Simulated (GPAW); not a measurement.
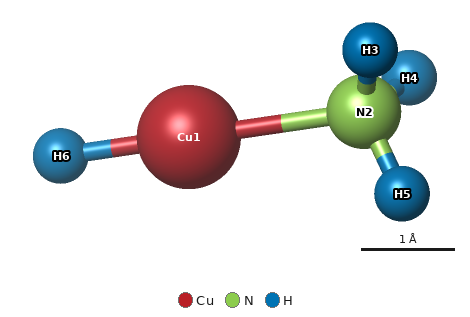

Fig. 1: The structure as given in the input (ball-and-stick view, seen at a tilt; atoms are numbered from 1 in the order of the input). Sticks mark near contacts.

## CuNH$_{4}$: geometry relaxation

CuNH$_{4}$ (Cu(NH3)H), computed with PBEsol/dzp, RKS, dispersion D4, scalar-relativistic datasets (GPAW 26.7.0).

The geometry comes from this level: GFN2-xTB.

Input file (run.py):
```python
from ase.calculators.mixing import SumCalculator
from ase.io import read, write
from ase.optimize import LBFGSLineSearch
from dftd4.ase import DFTD4
from gpaw import GPAW, setup_paths
from gpaw.atom.configurations import parameters
from gpaw.atom.generator import Generator

# Set up the molecule
system = read('cuh4n.xyz')
system.center(vacuum=4.5)

# Generate the setups first
for symbol in ['Cu', 'H', 'N']:
    Generator(symbol, xcname='PBEsol', scalarrel=True, nofiles=True, txt=None).run(**parameters[symbol])
setup_paths.insert(0, '.')

# DFT calculator
calc = GPAW(mode='lcao',
            basis='dzp',
            h=0.2,
            xc='PBEsol',
            occupations={'name': 'fermi-dirac', 'width': 0.05},
            maxiter=100,
            poissonsolver={'name': 'fd'},
            symmetry='off',
            txt='cuh4n.txt')
system.calc = SumCalculator([DFTD4(method='PBEsol'), calc])

opt = LBFGSLineSearch(system, trajectory='cuh4n.traj')
converged = opt.run(fmax=0.05, steps=40)
print('Converged:', converged)
print(f'Final energy            {system.get_potential_energy():.5f} eV')
print(f'r(H3-N1): {system.get_distance(3, 1):.4f} Ang')
print(f'r(H4-N1) = {system.get_distance(4, 1):.4f} Ang')
write('relaxed.xyz', system)
```

File cuh4n.xyz:
```
6

Cu    -0.012740     0.006930    -1.240190
N      0.000760    -0.001200     0.729060
H     -0.413680     0.860500     1.078460
H      0.964450    -0.071390     1.049950
H     -0.532190    -0.799250     1.068800
H     -0.006600     0.004410    -2.686070
```

Launch command:
```bash
python run.py > run.log
```

Log:
```
Step     Time          Energy          fmax
LBFGSLineSearch:    0 00:00:00      -24.272967        1.699471
LBFGSLineSearch:    1 00:00:06      -24.322141        0.460071
LBFGSLineSearch:    2 00:00:11      -24.326119        0.159357
LBFGSLineSearch:    3 00:00:26      -24.327514        0.163036
LBFGSLineSearch:    4 00:00:41      -24.328596        0.142821
LBFGSLineSearch:    5 00:00:54      -24.329840        0.150669
LBFGSLineSearch:    6 00:01:08      -24.330666        0.186440
LBFGSLineSearch:    7 00:01:16      -24.332595        0.118263
LBFGSLineSearch:    8 00:01:34      -24.335450        0.254267
LBFGSLineSearch:    9 00:01:43      -24.340977        0.106549
LBFGSLineSearch:   10 00:01:48      -24.341871        0.110246
LBFGSLineSearch:   11 00:01:51      -24.342238        0.068640
LBFGSLineSearch:   12 00:01:54      -24.342602        0.072525
LBFGSLineSearch:   13 00:02:03      -24.344793        0.084396
LBFGSLineSearch:   14 00:02:07      -24.345369        0.145571
LBFGSLineSearch:   15 00:02:11      -24.346184        0.104343
LBFGSLineSearch:   16 00:02:25      -24.347121        0.056083
LBFGSLineSearch:   17 00:02:32      -24.347835        0.073434
LBFGSLineSearch:   18 00:02:35      -24.347961        0.035550
Converged: True
Final energy            -24.34796 eV
r(H3-N1): 1.0401 Ang
r(H4-N1) = 1.0394 Ang
```

Trajectory as extended XYZ (Å, eV, eV/Å), 17 of the 19 frames kept, from step=0 to step=18:
```
6
Properties=species:S:1:pos:R:3:forces:R:3 step=0 energy=-24.27297
Cu    5.0194    5.3062    5.9459    0.0196  -0.0146   0.7593
N     5.0329    5.2980    7.9151   -0.0532  -0.1465  -1.6923
H     4.6185    6.1597    8.2645   -0.3150   0.6247   0.3995
H     5.9966    5.2279    8.2360    0.6796  -0.0566   0.3805
H     4.5000    4.5000    8.2549   -0.3872  -0.5728   0.3876
H     5.0256    5.3037    4.5000   -0.0151   0.0057  -0.5132
6
Properties=species:S:1:pos:R:3:forces:R:3 step=1 energy=-24.32214
Cu    5.0197    5.3060    5.9567    0.0192  -0.0165   0.2349
N     5.0322    5.2960    7.8910   -0.0405   0.0128  -0.4581
H     4.6140    6.1687    8.2702    0.0159  -0.0744   0.0703
H     6.0063    5.2271    8.2415   -0.0360  -0.0149   0.1037
H     4.4945    4.4918    8.2604   -0.0250  -0.0469   0.1262
H     5.0254    5.3037    4.4927   -0.0139   0.0068  -0.2261
6
Properties=species:S:1:pos:R:3:forces:R:3 step=2 energy=-24.32612
Cu    5.0201    5.3057    5.9613    0.0161  -0.0141  -0.0101
N     5.0314    5.2961    7.8819   -0.0257  -0.1086  -0.0386
H     4.6141    6.1677    8.2717    0.0389  -0.1284   0.0179
H     6.0060    5.2268    8.2435   -0.1566  -0.0049   0.0289
H     4.4938    4.4907    8.2629    0.0586   0.0826   0.0377
H     5.0251    5.3039    4.4883   -0.0122   0.0057  -0.0831
6
Properties=species:S:1:pos:R:3:forces:R:3 step=3 energy=-24.32751
Cu    5.0208    5.3051    5.9629    0.0087  -0.0200  -0.1616
N     5.0303    5.2923    7.8766   -0.0244   0.0585   0.0862
H     4.6153    6.1632    8.2730    0.0277  -0.1351  -0.0209
H     6.0009    5.2265    8.2454   -0.0690  -0.0259   0.0249
H     4.4954    4.4929    8.2652   -0.0203  -0.0431   0.0639
H     5.0246    5.3041    4.4837   -0.0098   0.0075   0.0254
6
Properties=species:S:1:pos:R:3:forces:R:3 step=4 energy=-24.32860
Cu    5.0214    5.3041    5.9590    0.0002  -0.0197  -0.1007
N     5.0289    5.2918    7.8761   -0.0223  -0.1407  -0.0097
H     4.6168    6.1567    8.2732   -0.0738   0.0700   0.0513
H     5.9960    5.2255    8.2473    0.0410  -0.0312   0.0435
H     4.4957    4.4928    8.2685   -0.0269  -0.0458   0.0413
H     5.0240    5.3045    4.4819   -0.0064   0.0057   0.0074
6
Properties=species:S:1:pos:R:3:forces:R:3 step=6 energy=-24.33067
Cu    5.0224    5.2992    5.9457   -0.0278  -0.0290   0.0716
N     5.0225    5.2803    7.8727   -0.0098  -0.1004   0.1568
H     4.6125    6.1467    8.2775   -0.0453  -0.0210  -0.0306
H     5.9893    5.2189    8.2562   -0.0543  -0.0380  -0.0371
H     4.4917    4.4845    8.2814    0.0047   0.0002  -0.0440
H     5.0221    5.3061    4.4741    0.0040   0.0053  -0.0268
6
Properties=species:S:1:pos:R:3:forces:R:3 step=7 energy=-24.33259
Cu    5.0209    5.2924    5.9426   -0.0364  -0.0328   0.0636
N     5.0158    5.2679    7.8801   -0.0205  -0.0455  -0.0473
H     4.6047    6.1373    8.2781   -0.0344  -0.0505  -0.0261
H     5.9832    5.2097    8.2614   -0.0502  -0.0433  -0.0193
H     4.4860    4.4731    8.2904    0.0010  -0.0070  -0.0419
H     5.0209    5.3079    4.4638    0.0063   0.0059   0.1179
6
Properties=species:S:1:pos:R:3:forces:R:3 step=8 energy=-24.33545
Cu    5.0144    5.2791    5.9489   -0.0317  -0.0234  -0.0780
N     5.0040    5.2459    7.8848   -0.0531   0.1473  -0.1743
H     4.5901    6.1172    8.2755   -0.0262  -0.0511  -0.0143
H     5.9681    5.1916    8.2664    0.0693  -0.0366   0.0242
H     4.4781    4.4562    8.2983   -0.0984  -0.1378   0.0197
H     5.0199    5.3112    4.4605    0.0018  -0.0019   0.2543
6
Properties=species:S:1:pos:R:3:forces:R:3 step=9 energy=-24.34098
Cu    4.9927    5.2457    5.9656   -0.0029   0.0194  -0.0691
N     4.9742    5.2034    7.8853    0.0539   0.0436   0.0603
H     4.5506    6.0715    8.2645   -0.0242   0.0497   0.0654
H     5.9395    5.1457    8.2730   -0.0571   0.0633  -0.0210
H     4.4539    4.4096    8.3065   -0.0923  -0.0335  -0.0413
H     5.0195    5.3184    4.4894   -0.0124  -0.0323  -0.0039
6
Properties=species:S:1:pos:R:3:forces:R:3 step=10 energy=-24.34187
Cu    4.9991    5.2582    5.9612   -0.0036   0.0125  -0.0043
N     4.9861    5.2219    7.8847   -0.1075  -0.0244  -0.0010
H     4.5640    6.0905    8.2676   -0.0081   0.0116   0.0471
H     5.9515    5.1631    8.2681   -0.0219   0.0288   0.0071
H     4.4613    4.4259    8.2992   -0.0404   0.0173  -0.0484
H     5.0201    5.3152    4.4868   -0.0091  -0.0221  -0.0285
6
Properties=species:S:1:pos:R:3:forces:R:3 step=11 energy=-24.34224
Cu    4.9983    5.2559    5.9597   -0.0084   0.0095   0.0041
N     4.9824    5.2175    7.8854   -0.0410   0.0115  -0.0164
H     4.5613    6.0865    8.2685   -0.0151   0.0086   0.0404
H     5.9483    5.1602    8.2702   -0.0462   0.0252  -0.0082
H     4.4588    4.4223    8.3017   -0.0533  -0.0009  -0.0433
H     5.0196    5.3155    4.4846   -0.0068  -0.0231  -0.0033
6
Properties=species:S:1:pos:R:3:forces:R:3 step=12 energy=-24.34260
Cu    4.9956    5.2516    5.9606   -0.0117   0.0141  -0.0029
N     4.9762    5.2109    7.8857    0.0212   0.0657   0.0216
H     4.5554    6.0800    8.2693   -0.0237   0.0015   0.0373
H     5.9420    5.1549    8.2718   -0.0505   0.0240  -0.0114
H     4.4533    4.4156    8.3026   -0.0604  -0.0053  -0.0398
H     5.0190    5.3157    4.4855   -0.0059  -0.0255  -0.0045
6
Properties=species:S:1:pos:R:3:forces:R:3 step=14 energy=-24.34537
Cu    4.9857    5.2527    5.9645   -0.0371   0.0368  -0.0142
N     4.9503    5.2147    7.8895    0.0440   0.0986  -0.0976
H     4.5368    6.0794    8.2896   -0.0939  -0.0111   0.0089
H     5.9167    5.1606    8.2685    0.0064  -0.0809   0.0447
H     4.4192    4.4081    8.2769    0.0321   0.0810   0.0043
H     5.0154    5.3034    4.4881    0.0020  -0.0292  -0.0065
6
Properties=species:S:1:pos:R:3:forces:R:3 step=15 energy=-24.34618
Cu    4.9856    5.2576    5.9641   -0.0370   0.0328  -0.0223
N     4.9504    5.2225    7.8865    0.0059   0.0517  -0.0152
H     4.5372    6.0842    8.2939   -0.0946  -0.0032  -0.0054
H     5.9154    5.1657    8.2671    0.0256  -0.0889   0.0483
H     4.4177    4.4150    8.2703    0.0406   0.0755   0.0057
H     5.0151    5.2999    4.4887    0.0017  -0.0226  -0.0279
6
Properties=species:S:1:pos:R:3:forces:R:3 step=16 energy=-24.34712
Cu    4.9862    5.2642    5.9606   -0.0258   0.0224  -0.0138
N     4.9550    5.2320    7.8830   -0.0271  -0.0315   0.0377
H     4.5372    6.0894    8.2960   -0.0472   0.0084  -0.0169
H     5.9184    5.1675    8.2684    0.0071  -0.0442   0.0310
H     4.4225    4.4262    8.2684    0.0106   0.0217  -0.0072
H     5.0152    5.2972    4.4856   -0.0035  -0.0146  -0.0276
6
Properties=species:S:1:pos:R:3:forces:R:3 step=17 energy=-24.34784
Cu    4.9811    5.2631    5.9591   -0.0199   0.0196  -0.0051
N     4.9475    5.2296    7.8833    0.0050  -0.0112   0.0724
H     4.5254    6.0838    8.3001   -0.0065   0.0005  -0.0300
H     5.9096    5.1603    8.2724    0.0007  -0.0093   0.0197
H     4.4144    4.4231    8.2667    0.0058   0.0104  -0.0180
H     5.0140    5.2940    4.4833   -0.0084  -0.0115  -0.0037
6
Properties=species:S:1:pos:R:3:forces:R:3 step=18 energy=-24.34796
Cu    4.9790    5.2628    5.9597   -0.0124   0.0162  -0.0018
N     4.9463    5.2288    7.8853    0.0074  -0.0107   0.0331
H     4.5218    6.0828    8.2994    0.0057   0.0038  -0.0186
H     5.9087    5.1574    8.2734   -0.0073   0.0090   0.0243
H     4.4129    4.4219    8.2659   -0.0077  -0.0057  -0.0080
H     5.0137    5.2934    4.4835   -0.0123  -0.0106   0.0035
```

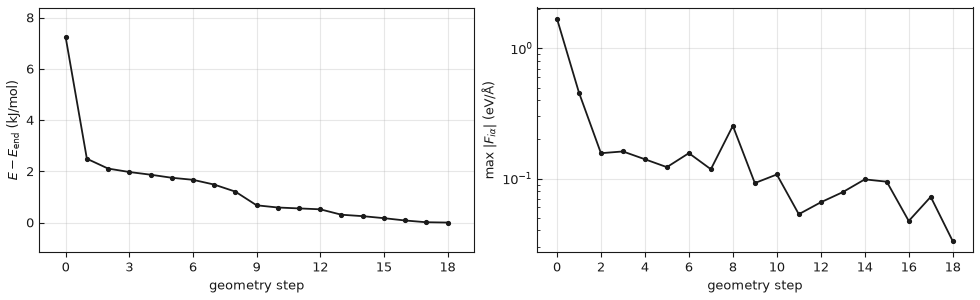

Fig. 2: Progress of the relaxation, step by step (steps are counted from 0).

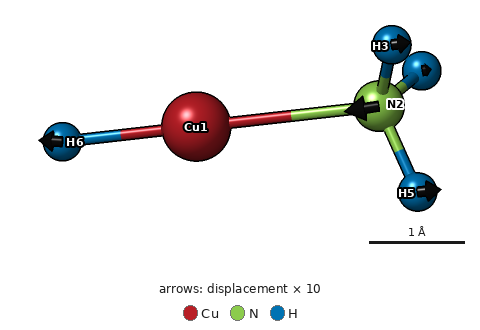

Fig. 3: The starting structure with the displacements as black arrows, magnified 10 times (ball-and-stick view, seen at a tilt). The two geometries are laid on each other by the best rigid fit. The atom that moves furthest after the best rigid fit is N2 (0.038 Å). By element the largest moves are N 0.038 Å, H 0.027 Å, Cu 0.008 Å. Among the contacts that change: Cu1–N2 1.969 → 1.926 Å, Cu1–H6 1.446 → 1.477 Å, N2–H3 1.018 → 1.040 Å. Among the angles that change: Cu1–N2–H5 109.5° → 112.9°, Cu1–N2–H3 109.7° → 113.0°, H3–N2–H5 109.6° → 106.4°. The energy falls by 7.24 kJ/mol in 18 geometry steps. Largest force component: 1.7 eV/Å at the start, 0.033 eV/Å at the end. (Atoms are counted from 1 in the order of the input.)

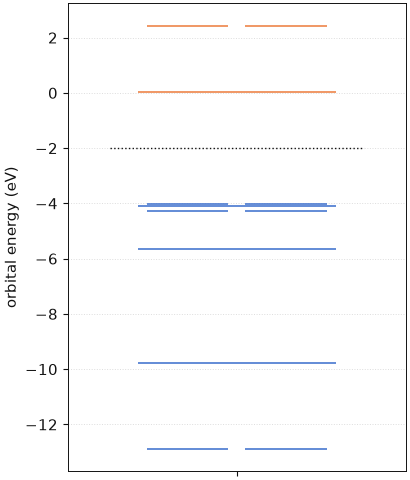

Fig. 4: Orbital energies near the frontier; the dotted line parts filled from empty levels, and levels within 0.02 eV of each other stand side by side. Highest filled −4.02 eV, lowest empty 0.03 eV, 4.05 eV apart.

Results in brief:

```tsv
quantity	value
outcome	converged
energy relative to the program's reference atoms	−24.3480 eV
dispersion energy	−0.000740 hartree
basis functions	48
largest force	0.036 eV/Å
HOMO	−4.02 eV
LUMO	0.03 eV
dipole moment	6.29 D
hardware	1 thread of Arm Neoverse V2, 24 GiB of memory available, shared host
wall time	2.9 min
peak memory	0.45 GiB
```

Remarks:

Further notes kept with the run: datasets made with stock radii, not tested.
